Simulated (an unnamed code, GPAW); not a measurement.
# A Pb chain with CO on top of one atom: relaxation, then transmission at several levels, part 4 of 4

Wanted: T(E) of a Pb chain with CO on top of one atom at a relaxed geometry in two programs, beside the unrelaxed structure.

GPAW 26.7.0 and the unnamed code; unnamed-code plane waves; relaxation of the junction with the lead ends held; PAW set soft_1 (the session's first sound run).

So far, transmission at the Fermi level (one spin): step 3 (plane-wave reference (PBE)) 2.04; step 5 (single-zeta polarised basis, PBE, GPAW) 2.03; step 6 (GPAW, sz: basis = "sz(dzp)", PBE, GPAW) 2.05; step 7 (revPBE in the dzp basis: xc = "revPBE") 2.02; step 8 (without the relaxation: geometry = "as built", PBE, GPAW) 2.05.

## 11. Mixing 0.25

Mixing changes the road to self-consistency, not its end. The mixing history changes the road to self-consistency, not its end.

This step: GPAW LCAO, PAW setups; Landauer transmission from Green's functions with principal layers (ASE), zero bias (GPAW 26.7.0).

File run.py:

```python
import json
import numpy as np
from ase import Atoms
from ase.transport.calculators import TransportCalculator
from gpaw import GPAW, FermiDirac
from gpaw.lcao.tools import get_lcao_hamiltonian
from scipy.linalg import eigh

# The junction with lead layers at both ends, along the third cell vector
device = Atoms(
    ['Pb', 'Pb', 'Pb', 'Pb', 'Pb', 'Pb', 'Pb', 'C', 'O', 'Pb', 'Pb', 'Pb', 'Pb', 'Pb', 'Pb'],
    positions=[
        [4.50000, 4.50000, 1.45000],
        [4.50000, 4.50000, 4.35000],
        [4.50000, 4.50000, 7.25000],
        [4.50000, 4.50000, 10.15000],
        [3.81854, 3.90338, 13.00703],
        [4.80776, 4.61082, 15.75685],
        [4.00879, 4.12728, 18.84737],
        [6.04111, 5.32527, 18.84774],
        [7.03650, 5.91340, 18.84720],
        [4.80928, 4.61062, 21.93714],
        [3.83304, 3.89577, 24.69069],
        [4.50000, 4.50000, 27.55000],
        [4.50000, 4.50000, 30.45000],
        [4.50000, 4.50000, 33.35000],
        [4.50000, 4.50000, 36.25000]],
    cell=[[9.0, 0.0, 0.0], [0.0, 9.0, 0.0], [0.0, 0.0, 37.7]],
    pbc=True)

# One principal layer of the lead: the first 3 atoms of the device
lead = Atoms(
    ['Pb', 'Pb', 'Pb'],
    positions=[
        [4.50000, 4.50000, 1.45000],
        [4.50000, 4.50000, 4.35000],
        [4.50000, 4.50000, 7.25000]],
    cell=[[9.0, 0.0, 0.0], [0.0, 9.0, 0.0], [0.0, 0.0, 8.7]],
    pbc=True)

settings = dict(mode='lcao', basis='dzp', xc='PBE', h=0.18,
                occupations=FermiDirac(0.1), maxiter=250,
                mixer=dict(beta=0.25, nmaxold=3, weight=100.0),
                convergence=dict(density=0.0001))
energies = np.arange(-2, 2 + 1e-9, 0.025)
eta = 0.0001
n1, n2 = 1, 1
# k and -k transmit alike, so half of the mesh across the current serves
mesh = [(i, j) for i in range(n1) for j in range(n2) if (i, j) <= (-i % n1, -j % n2)]
weights = np.array([1 if (i, j) == (-i % n1, -j % n2) else 2 for i, j in mesh]) / (n1 * n2)

# [... helper functions left out ...]
fermi_lead = ground_state(lead, (1, 1, 13), 'lead.txt')
fermi_device = ground_state(device, (1, 1, 2), 'device.txt')
# [... loop over the mesh left out, but for ...]
        # Shift the lead onto the potential of the device's first layer
        shift = ((H[:, 0, 0] - H0[:, 0, 0]) / S0[0, 0]).real.mean()
# [...]
kT = 8.617333e-5 * 300
bias = [0.1, 0.2, 0.5, 1.0, 1.5, 2.0]
# [... integrals and printing left out ...]
```

On the command line:

```bash
OMP_NUM_THREADS=1 OPENBLAS_NUM_THREADS=1 python run.py
```

Log:

```text
basis functions: device 325, principal layer 69
Fermi level: lead -2.5491 eV, device -2.3815 eV; lead shifted by 0.0122 eV
largest coupling past the next layer 2.76e-08 eV, largest misfit of the first layer 0.014 eV
  E-E_F (eV)   T (one spin)  [channel counts left out]
    -2.000    1.5810e-01
    -1.975    1.8196e-01
    -1.950    2.0961e-01
    -1.925    2.4172e-01
    -1.900    2.7902e-01
    -1.875    3.2233e-01
    -1.850    3.7246e-01
    -1.825    4.3007e-01
    -1.800    4.9556e-01
    -1.775    5.6865e-01
    -1.750    6.4808e-01
    -1.725    7.3105e-01
    -1.700    8.1294e-01
    -1.675    8.8737e-01
    -1.650    9.4704e-01
    -1.625    9.8533e-01
[...]
1.825    9.4966e-01
     1.850    9.0541e-01
     1.875    8.6280e-01
     1.900    8.2196e-01
     1.925    7.8300e-01
     1.950    7.4596e-01
     1.975    7.1081e-01
     2.000    6.7752e-01
conductance at 300 K: 2.0269 G0 a cell; thermopower -1.419 uV/K
current from the zero-bias T(E) at 0.1 V: 15.698 uA
current from the zero-bias T(E) at 0.2 V: 31.353 uA
current from the zero-bias T(E) at 0.5 V: 77.687 uA
current from the zero-bias T(E) at 1.0 V: 151.17 uA
current from the zero-bias T(E) at 1.5 V: 217.27 uA
current from the zero-bias T(E) at 2.0 V: 261.59 uA
```

This step gave:

```
conductance                                 : 2.027 G₀
largest misfit of the first principal layer : 0.01423 eV
shift that aligns the lead                  : 0.01224 eV
transmission at the Fermi level (one spin)  : 2.030
```

One spin. Table of transmission, zone mean by energy, zero at the Fermi level:

| energy (eV) | transmission, zone mean |
| --- | --- |
| -2.000 | 0.158 |
| -1.800 | 0.496 |
| -1.600 | 0.998 |
| -1.400 | 0.587 |
| -1.200 | 0.305 |
| -1.000 | 0.218 |
| -0.800 | 0.323 |
| -0.650 | 1.81 |
| -0.600 | 1.72 |
| -0.400 | 1.74 |
| -0.200 | 1.91 |
| 0.000 | 2.03 |
| 0.175 | 2.06 |
| 0.200 | 2.06 |
| 0.400 | 2.02 |
| 0.600 | 1.98 |
| 0.800 | 1.99 |
| 1.000 | 1.98 |
| 1.200 | 1.87 |
| 1.400 | 1.67 |
| 1.600 | 1.37 |
| 1.800 | 0.995 |
| 2.000 | 0.678 |

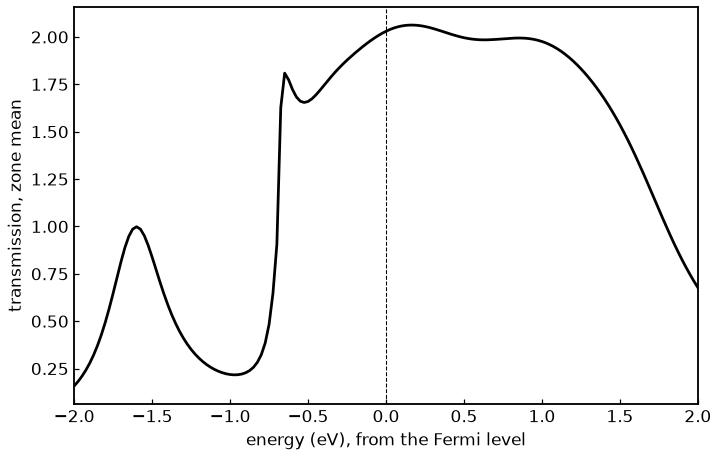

Transmission, zone mean against energy.

Not self-consistent under bias; the bias window is split evenly. Current through one cell, from the zero-bias transmission against bias:

| bias (V) | current through one cell, from the zero-bias transmission (μA) |
| --- | --- |
| 0.100 | 15.7 |
| 0.200 | 31.4 |
| 0.500 | 77.7 |
| 1.000 | 151 |
| 1.500 | 217 |
| 2.000 | 262 |

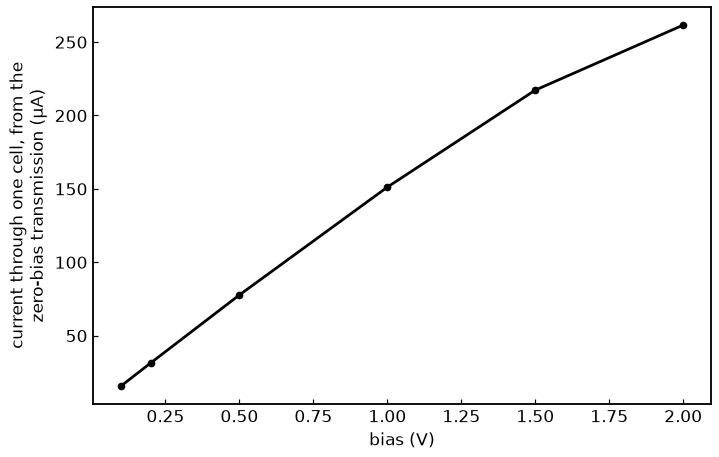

Current through one cell, from the zero-bias transmission against bias.

Table of transmission of the three most open eigenchannels by energy, zero at the Fermi level:

| energy (eV) | channel 1 | channel 2 | channel 3 |
| --- | --- | --- | --- |
| -2.000 | 0.158 | 0 | 0 |
| -1.500 | 0.838 | 0 | 0 |
| -1.000 | 0.218 | 0 | 0 |
| -0.500 | 0.947 | 0.707 | 0.00494 |
| 0.000 | 0.997 | 0.956 | 0.0771 |
| 0.500 | 0.939 | 0.768 | 0.288 |
| 1.000 | 0.998 | 0.611 | 0.367 |
| 1.500 | 0.796 | 0.530 | 0.211 |
| 2.000 | 0.503 | 0.119 | 0.0561 |

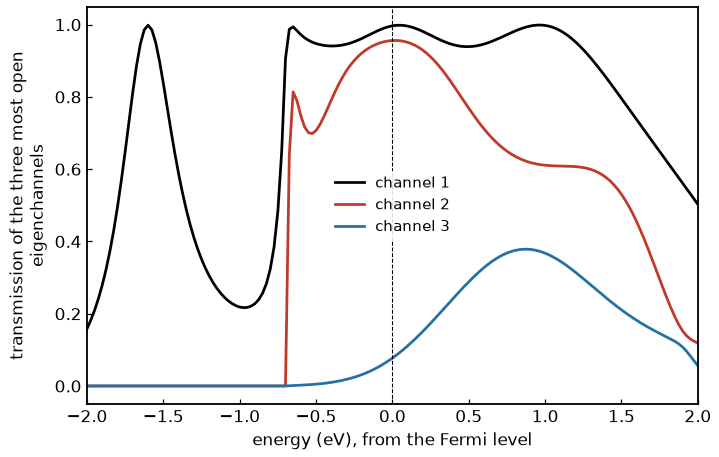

Transmission of the three most open eigenchannels, plotted against energy.

The conductance equals that of the dzp run to 0.2 %.

## 12. Outcome

| Quantity | Value |
| --- | --- |
| conductance | 2.03 G₀ |
| transmission at the Fermi level, mean of the spins | 2.03 |
| thermopower | about 0 (under 1.5 μV/K) |

What this shows: In the dzp basis the junction conducts 2.03 G₀ at 300 K, with T = 2.03 a spin at the Fermi level; the sz basis reaches that conductance within 10 %. Relaxation moved atoms by up to 1.5 Å and took the conductance from 2.04 to 2.03 G₀, as a ratio about as much as the step from dzp to the minimal basis. Plane waves (PBE) give T = 2.04 there. At the Fermi level the three most open eigenchannels pass 1.00, 0.96 and 0.077. Measured against the first run (pw-pbe), the nearest curve is that of dzp (r.m.s. 0.098) and the farthest that of asbuilt (0.38). Wall time: 77 s (pw-pbe), on a shared host; the plane-wave run used 4 threads. Moves of this size go well beyond a change of bond lengths: the free chain atoms or the scatterer took up a new arrangement, and the name in the title describes the start. The leads kept an estimated spacing and the cell its length, so the junction may be under some tension or compression. Spin-orbit coupling is left out, which matters for the heavy atoms here. An evenly spaced straight chain is an idealisation: free chains tend to dimerise, zigzag or, where a band edge lies near the Fermi level, turn magnetic. The currents use the zero-bias T(E) throughout, which holds only while the bias is small against the distance to the nearest feature.

[Logs are printed without paths, hosts, clocks, repeated set-up lines and the standing remarks that a program may print on its own settings, such as how far it seeks lower states.]

[Hosts, paths, dates, database ids (printed as entryN), source tags and the programs' standing remarks are cut or masked in the printed files.]
